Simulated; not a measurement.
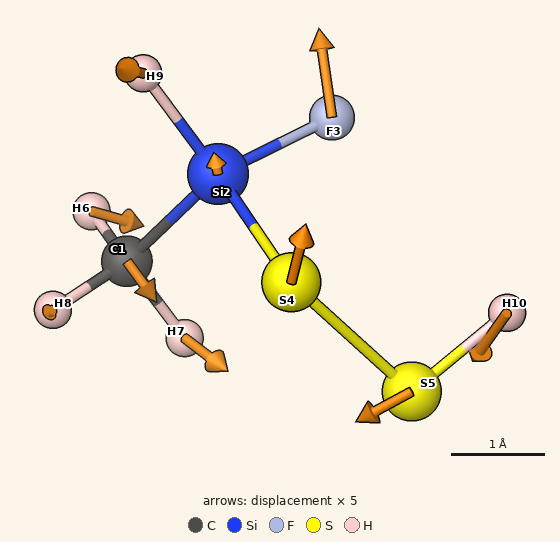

A relaxation of CH₅FS₂Si (coarse preliminary run). The starting structure is drawn; orange arrows show the displacements, 5 times their true length. The two geometries are superimposed by the best rigid fit.

The picture is a ball-and-stick view, seen at a tilt.

The start comes from a force field.

The calculation used an electronic-structure code, RKS PBE-D4/def2-SVP. Set-up: force threshold 0.03 eV/Å; at most 200 steps.

What happened in the run?

Answer. After 5 geometry steps the energy has fallen by 0.366 eV. Largest force component: 2.7 eV/Å at the start, 0.029 eV/Å at the end. The largest move after the best rigid fit is that of H10, 0.21 Å. By element the largest moves are H 0.21 Å, F 0.20 Å, S 0.16 Å, C 0.11 Å, Si 0.05 Å. Some distances before and after: S4–S5 2.034 → 2.122 Å, Si2–F3 1.578 → 1.644 Å, C1–H6 1.045 → 1.109 Å, C1–Si2 1.809 → 1.865 Å. Among the angles between lasting bonds that change: S4–Si2–H9 110.4° → 104.3°, Si2–C1–H6 115.7° → 109.9°, C1–Si2–H9 108.9° → 114.1°. The run took 7 s on 4 threads of AMD EPYC 7B13, with other jobs on the host.
